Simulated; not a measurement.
# Br: strong compression, part 3 of 3

How does Br (hcp type) answer strong compression, and how long do frozen cores keep up with all electrons? Methods of the runs shown: LAPW, crystal datasets and norm-conserving. Companion runs by PAW are cited. Its runs: the reference run (LAPW); volume scaled by 1 (crystal datasets and norm-conserving); volume scaled by 0.92 (LAPW and crystal datasets); volume scaled by 0.84 (LAPW and crystal datasets); volume scaled by 0.76 (LAPW); volume scaled by 0.68 (LAPW and norm-conserving); volume scaled by 0.6 (LAPW); volume scaled by 0.52 (LAPW); volume scaled by 0.45 (LAPW, crystal datasets and norm-conserving).

DFT PBE; a cell built from a prototype (hcp type), not taken from measurement. «Crystal datasets» are all-electron PAW datasets made for this crystal.

### Step 14. Volume scaled by 0.45, LAPW

input.yaml reads:

```yaml
crystal:
  lattice:
    - [2.6388808427, 0.0, 0.0]
    - [-1.3194404214, 2.2853378473, 0.0]
    - [0.0, 0.0, 4.2838534414]
  atoms:
    - { symbol: Br, position: [0.3333333333, 0.6666666667, 0.25] }
    - { symbol: Br, position: [0.6666666667, 0.3333333333, 0.75] }
kpoints:
  mp_grid: { grid: [14, 14, 8] }
  band_path:
    path:
      - [0.0, 0.0, 0.0]
      - [0.5, 0.0, 0.0]
      - [0.3333333333, 0.3333333333, 0.0]
      - [0.0, 0.0, 0.0]
      - [0.0, 0.0, 0.5]
      - [0.5, 0.0, 0.5]
      - [0.3333333333, 0.3333333333, 0.5]
      - [0.0, 0.0, 0.5]
      - [0.5, 0.0, 0.5]
    npoints: 8
scf:
  occupations: { method: fermi_dirac, width: 0.05 }
hamiltonian:
  xc: pbe
  pseudopotentials: { kind: all_electron, lapw: { basis_error: 0.001 } }
output:
  forces: true
  stress: true
  eigenvalues: true
  populations: true
  dos: { projected: true, de: 0.2, e_range: [-14, 8] }
```

The run is started by

```sh
dft run input.yaml --threads 1 --pin off --max-ram 2048MiB --backend cpu --events-out ev --progress --plain --runs-dir out
```

The log of the run:

```text
Br: projections on atomic orbitals take those of the free atom 1s2 2s2 2p6 3s2 3p6 3d10 4s2 4p5, of charge +0.00 (hamiltonian.pseudopotentials.projection_atoms)
LAPW: plane waves up to 7.818 Å⁻¹, error target 1.0e-3 eV per atom; small_component_spin mean_spin; Br in spheres of 1.314 Å, 25 of its electrons in bands, Dirac shells []
Engine: dft
Pseudopotentials: kind: all_electron
Pseudopotential: Br, LAPW, valence charge 25, Koelling and Harmon's equation, gaussian nucleus
Functional definition: PBE
  parameter kappa = 0.804
  parameter beta = 0.06672455060314922
  exchange = pbe_x(kappa = kappa, mu = beta*pi^2/3)
  correlation = pbe_c(beta = beta)
Crystal: 2 atoms, lattice volume = 25.835 Å³
Basis set: ecut = 232.84296069341326 eV, 197 PW (Γ), exchange–correlation at level 2
Bands: 30, of which v1, the nominal top of the filled ones, is band 25 counted from 1 (24 counted from 0)
Symmetry: 24 space group operations
Space group: P63/mmc (ITA 194), of the structure as read, at distance tolerance 3.0e-5 Å
k-points: 120 of 1568
Non-local potential: Br, projectors of the file, none
Initial density: superposition of atomic densities (chi_scale 0.1, normalization cell)
Initial wavefunctions: plane waves of lowest kinetic energy (no species holds an atomic orbital)
Functional: x = pbe(κ = 0.804, μ = 0.2195149727645171), c = pbe(β = 0.06672455060314922)
iter 1 solved again at ethr=3.67e-5 eV; its pass at ethr=1.00e-1 eV (dr2=1.84e-2 eV) is discarded
SCF iter   1: F=—  HF=-141843.689225 eV  |F-HF|=—  |Δ(HF+E_count)|=         —  Δρ=1.06e-2  dr2=1.84e-2  ethr=3.67e-5  ⟨swp⟩=3.2  Hψ=24011  notcnv=0
preconditioner: auto → Kerker (q_TF=auto, 3.046 Å⁻¹)  [metal: Δε(μ)=0.022 eV  Ē_g=16.843 eV  σ=0.050 eV  W_gap=0.11  n_scr=10 (ndim 8)  ℏωp=27.3 eV  f_vac=0.000  D(μ)=1.83/eV (n_scr^D=22)]
SCF iter   2: F=—  HF=-141843.681846 eV  |F-HF|=—  |Δ(HF+E_count)|=   7.38e-3  Δρ=6.89e-3  dr2=8.44e-3  ethr=3.67e-5  ⟨swp⟩=2.0  Hψ=10455  notcnv=0
SCF iter   3: F=—  HF=-141843.682515 eV  |F-HF|=—  |Δ(HF+E_count)|=   6.70e-4  Δρ=3.09e-3  dr2=2.02e-3  ethr=1.69e-5  ⟨swp⟩=2.0  Hψ=10455  notcnv=0
SCF iter   4: F=—  HF=-141843.682937 eV  |F-HF|=—  |Δ(HF+E_count)|=   4.22e-4  Δρ=1.27e-3  dr2=4.02e-4  ethr=4.04e-6  ⟨swp⟩=2.0  Hψ=10455  notcnv=0
iter 5 solved again at ethr=2.40e-8 eV; its pass at ethr=8.05e-7 eV (dr2=1.20e-5 eV) is discarded
SCF iter   5: F=—  HF=-141843.683086 eV  |F-HF|=—  |Δ(HF+E_count)|=   1.49e-4  Δρ=2.71e-4  dr2=1.20e-5  ethr=2.40e-8  ⟨swp⟩=2.0  Hψ=18023  notcnv=0
SCF iter   6: F=—  HF=-141843.683094 eV  |F-HF|=—  |Δ(HF+E_count)|=   8.08e-6  Δρ=5.32e-5  dr2=4.68e-7  ethr=2.40e-8  ⟨swp⟩=2.0  Hψ=10455  notcnv=0
SCF iter   7: F=-141843.683094 eV  HF=-141843.683094 eV  |F-HF|=8.70e-9  |Δ(HF+E_count)|=   1.56e-7  Δρ=7.21e-6  dr2=5.97e-9  ethr=9.37e-10  ⟨swp⟩=3.0  Hψ=10812  notcnv=0
SCF 1 converged in 7 iterations: F = -141843.683094 eV  dr2 = 5.97e-9
NSCF: frozen V_eff on 65 k-points
SCF converged after 7 iterations
Free energy (F): -141843.683094 eV
Harris-Foulkes:  -141843.683094 eV  (|F-HF|=8.70e-9)
Internal energy: -141843.668697 eV  (E = F + TS)
E sigma→0 (E₀):  -141843.675896 eV
Entropy (-TS):   -0.014397 eV (-7.199 meV/atom)
Fermi energy:    22.174362 eV
--- Per-component energies (eV) ---
  E_band       = -3236.287134
  E_kinetic    = 145465.453348
  E_xc         = -5032.510914
  E_electrostatic = -282276.611131  (all electrons and nuclei)
  E_smearing   = -0.014397  (= −TS)
  E_closure    = 0.000000  (closes the sum)
  E_atoms      = -141847.055838  (free atoms, spherical and without spin; not in F)
  Σ components = -141843.683094   (vs F -141843.683094, Δ=0.00e0)
  Basis errors (estimates in eV, not in F): energy 2.3e-4 per atom: plane waves 2.3e-4 (1.6e-4 summed), levels above the bands 8.3e-105, relativity 3.4e-8, radial functions 5.0e-6, core shells 1.5e-12; eigenvalues (radial functions only) 3.8e-6; not estimated: angular momenta, meshes, grids; target (lapw.basis_error) 1.0e-3; muffin-tin radii Br 1.314 Å
--- Forces (eV/Å), atoms counted from 1 ---
  atom   1  Br     0.00000000     0.00000000     0.00000000
  atom   2  Br    -0.00000000    -0.00000000     0.00000000
  max |Σ_I F_I| component: 4.63e-18 eV/Å
--- Stress (GPa, compression-positive) ---
      121.631628      -0.000000       0.000000
       -0.000000     121.631628       0.000000
        0.000000       0.000000     122.387233
  P = ⅓ Tr σ = 121.8835 GPa (1218.835 kbar)
--- Band table (eV; the first three rows and the last of 120) ---
  k-point 0: bands = ["-211.7667", "-211.7666", "-147.1908", "-147.1908", "-147.1906", "-147.1906", "-147.1843", "-147.1835", "-40.5132", "-40.5132", "-40.5121", "-40.5121", "-40.5095", "-40.5046", "-40.5029", "-40.5029", "-40.4852", "-40.4852", "-0.8433", "4.7454", "10.1103", "23.0726", "23.0726", "25.1531", "25.1531", "25.5301", "31.0338", "33.9726", "34.3752", "34.3752"]
  k-point 1: bands = ["-211.7667", "-211.7666", "-147.1908", "-147.1908", "-147.1906", "-147.1906", "-147.1843", "-147.1835", "-40.5136", "-40.5136", "-40.5124", "-40.5124", "-40.5093", "-40.5048", "-40.5019", "-40.5019", "-40.4857", "-40.4857", "-0.7253", "4.2185", "10.8624", "23.1478", "23.1478", "24.6240", "25.0776", "25.0776", "31.1407", "34.0480", "34.1290", "34.1290"]
  k-point 2: bands = ["-211.7667", "-211.7667", "-147.1907", "-147.1907", "-147.1906", "-147.1906", "-147.1842", "-147.1836", "-40.5143", "-40.5143", "-40.5130", "-40.5130", "-40.5088", "-40.5053", "-40.4992", "-40.4992", "-40.4872", "-40.4872", "-0.3724", "3.1358", "12.6153", "22.5024", "23.3651", "23.3651", "24.8557", "24.8557", "31.4578", "33.7714", "33.7714", "33.9279"]
  k-point 119: bands = ["-211.7666", "-211.7666", "-147.1912", "-147.1912", "-147.1911", "-147.1911", "-147.1838", "-147.1838", "-40.5098", "-40.5098", "-40.5024", "-40.5024", "-40.5005", "-40.5005", "-40.4972", "-40.4972", "-40.4838", "-40.4838", "6.4849", "6.4849", "12.1472", "12.1472", "14.2169", "14.2169", "22.4535", "22.4535", "30.6064", "30.6064", "32.3967", "32.3967"]
--- Löwdin populations: 2 sites ---
  site symbol       q [e]
     0     Br     34.8547
     1     Br     34.8547
  spilling = 0.004152 (of n_electrons = 70.000000)
```

It took 27 s on 1 thread of Arm Neoverse V1, shared host; peak memory 0.4 GiB.

In short: pressure 121.88 GPa; no gap.

At the corners of the path (eV, zero at the Fermi level):

```csv
point,band 22,band 23,band 24,band 25,band 26,band 27,band 28
Γ,0.90,0.90,2.98,2.98,3.36,8.86,11.80
M,-8.09,-6.93,-3.76,-3.22,1.07,3.76,8.40
K,-6.92,-6.92,-5.17,-4.79,-4.79,2.92,15.35
Γ,0.90,0.90,2.98,2.98,3.36,8.86,11.80
A,-4.84,1.93,1.93,1.93,1.93,10.47,10.47
L,-11.38,-1.57,-1.57,-1.30,-1.30,6.27,6.27
H,-9.88,-8.31,-8.31,0.33,0.33,8.62,8.62
A,-4.84,1.93,1.93,1.93,1.93,10.47,10.47
L,-11.38,-1.57,-1.57,-1.30,-1.30,6.27,6.27
```

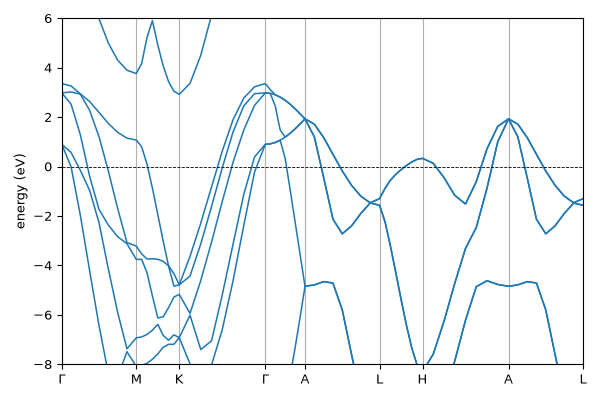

Bands along the path, counted from its Fermi level.

States per cell, counted by energy window (eV from the Fermi level, on a grid of 0.20 eV):

```csv
from,to,total,Br 4p,Br 4s
-10,-9,1.01,0.92,0.08
-9,-8,0.67,0.57,0.09
-8,-7,0.79,0.69,0.09
-7,-6,0.83,0.74,0.08
-6,-5,0.80,0.71,0.07
-5,-4,0.81,0.72,0.06
-4,-3,0.95,0.87,0.05
-3,-2,1.10,1.01,0.04
-2,-1,1.03,0.95,0.03
-1,0,1.26,1.18,0.02
0,1,1.11,1.06,0.01
1,2,0.58,0.55,0.00
2,3,0.30,0.29,0.00
3,4,0.05,0.02,0.00
4,5,0.15,0.00,0.00
```

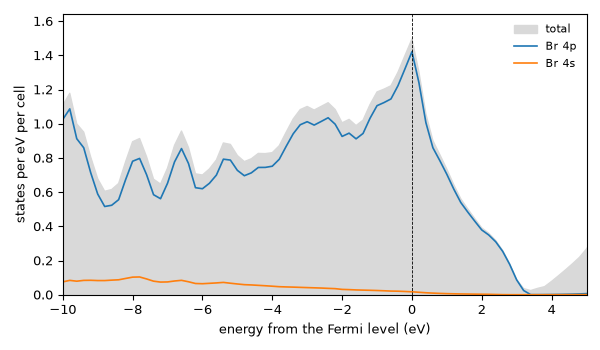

Density of states, total and projected.

### Step 15. Volume scaled by 0.45, crystal datasets

input.yaml reads:

```yaml
crystal:
  lattice:
    - [2.6388808427, 0.0, 0.0]
    - [-1.3194404214, 2.2853378473, 0.0]
    - [0.0, 0.0, 4.2838534414]
  atoms:
    - { symbol: Br, position: [0.3333333333, 0.6666666667, 0.25] }
    - { symbol: Br, position: [0.6666666667, 0.3333333333, 0.75] }
kpoints:
  mp_grid: { grid: [14, 14, 8] }
scf:
  occupations: { method: fermi_dirac, width: 0.05 }
hamiltonian:
  xc: pbe
  pseudopotentials: { kind: all_electron, datasets: crystal }
output:
  forces: true
  stress: true
  eigenvalues: true
```

The run is started by

```sh
dft run input.yaml --threads 1 --pin off --max-ram 2048MiB --backend cpu --events-out ev --progress --plain --runs-dir out
```

The log of the run (excerpt; [...] marks lines left out):

```text
[...]
[... 1 set-up line as earlier in the session ...]
Pseudopotential: Br, paw, valence charge 17, recommended cutoff 380 eV (normal), Koelling and Harmon's equation, gaussian nucleus
[... 1 set-up line as earlier in the session ...]
[...]
Crystal: 2 atoms, lattice volume = 25.835 Å³
Basis set: ecut = 380 eV, 415 PW (Γ), exchange–correlation on 36×36×60 points (8 copies of the dense FFT grid, shifted against one another)
[...]
--- Stress (GPa, compression-positive) ---
      121.635813      -0.000000       0.000000
       -0.000000     121.635813       0.000000
        0.000000       0.000000     122.394881
  P = ⅓ Tr σ = 121.8888 GPa (1218.888 kbar)
  It holds what live shells' own plane waves past their cutoff add
--- Band table (eV; the first three rows and the last of 120) ---
  k-point 0: bands = ["-0.8434", "4.7454", "10.1102", "23.0726", "23.0726", "25.1531", "25.1531", "25.5300", "31.0336"]
[...]
```

Run time: 7.9 s. Hardware: 1 thread of Arm Neoverse V1, shared host; peak memory 0.42 GiB.

Result: pressure 121.89 GPa; no gap.

### Step 16. Volume scaled by 0.45, norm-conserving

Changes to input.yaml since step 15:

```diff
@@ -14,3 +14,3 @@
   xc: pbe
-  pseudopotentials: { kind: all_electron, datasets: crystal }
+  pseudopotentials: { kind: nc }
 output:
```

The run is started by

```sh
dft run input.yaml --threads 1 --pin off --max-ram 2048MiB --backend cpu --events-out ev --progress --plain --runs-dir out
```

The log of the run (excerpt; [...] marks lines left out):

```text
[...]
[... 3 set-up lines as earlier in the session ...]
[...]
Crystal: 2 atoms, lattice volume = 25.835 Å³
Basis set: ecut = 625.861884 eV, 941 PW (Γ), exchange–correlation on 48×48×72 points (8 copies of the dense FFT grid, shifted against one another)
[...]
  atom   2  Br    -0.00000000    -0.00000000     0.00000000
[...]
--- Stress (GPa, compression-positive) ---
      121.433775      -0.000000       0.000000
       -0.000000     121.433775       0.000000
        0.000000       0.000000     122.169749
  P = ⅓ Tr σ = 121.6791 GPa (1216.791 kbar)
--- Band table (eV; the first three rows and the last of 120) ---
  k-point 0: bands = ["-5.7246", "-0.1390", "5.2250", "18.1862", "18.1862", "20.2669", "20.2669", "20.6444", "26.1452", "29.0794", "29.4800"]
[...]
```

Run time: 3.4 s. Hardware: 1 thread of Arm Neoverse V1, shared host; peak memory 0.26 GiB.

This run gives: pressure 121.68 GPa; no gap.

### Step 17. The series in one table

The PAW rows are taken from companion runs at the same settings.

```
          method  volume over the first  volume (Å³/atom)  pressure (GPa)  SCF cycles, by the record's count
            LAPW                      1            28.705            0.02                                  8
            LAPW                   0.92            26.409            2.29                                  9
            LAPW                   0.84            24.112            5.93                                  8
            LAPW                   0.76            21.816           11.91                                  8
            LAPW                   0.68            19.520           21.89                                  8
            LAPW                    0.6            17.223           39.42                                  8
            LAPW                   0.52            14.927           71.72                                  7
            LAPW                   0.45            12.917          121.88                                  7
             PAW                      1            28.705            0.01                                  6
             PAW                   0.92            26.409            2.27                                  6
             PAW                   0.84            24.112            5.92                                  6
             PAW                   0.76            21.816           11.89                                  6
             PAW                   0.68            19.520           21.87                                  6
             PAW                    0.6            17.223           39.41                                  6
             PAW                   0.52            14.927           71.76                                  6
             PAW                   0.45            12.917          122.03                                  6
PAW (core large)                   0.45            12.917          122.03                                  6
crystal datasets                      1            28.705            0.02                                  6
crystal datasets                   0.92            26.409            2.28                                  6
crystal datasets                   0.84            24.112            5.93                                  6
crystal datasets                   0.45            12.917          121.89                                  6
 norm-conserving                      1            28.705            0.02                                  6
 norm-conserving                   0.68            19.520           21.87                                  6
 norm-conserving                   0.45            12.917          121.68                                  6
```

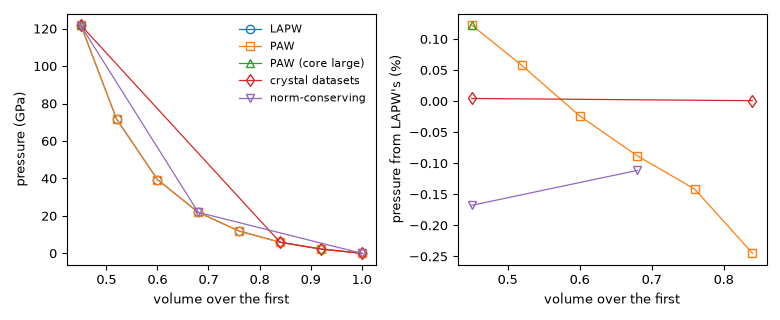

The series against volume.

### Step 18. Outcome

This closing draws on all 3 parts.

```
                                       quantity      value
            LAPW pressure at 0.45 of the volume  121.9 GPa
             PAW pressure at 0.45 of the volume  122.0 GPa
PAW (core large) pressure at 0.45 of the volume  122.0 GPa
crystal datasets pressure at 0.45 of the volume  121.9 GPa
 norm-conserving pressure at 0.45 of the volume  121.7 GPa
    fitted bulk modulus at zero pressure (LAPW)   24.0 GPa
                        its pressure derivative       4.57
```

By LAPW the pressure climbs to 122 GPa at 0.45 of the first volume. A third-order Birch-Murnaghan curve fits the range only roughly (B₀ = 24.0 GPa, B′ = 4.57, misfit at most 0.81 GPa). A fit over so wide a range leans to the high pressures, so B₀ can be off by several per cent. Where LAPW's pressure is over 3 GPa, PAW's departs from it by at most 0.3 %, at 0.84 of the volume. The ions are at rest, and the electrons smeared by 0.05 eV.
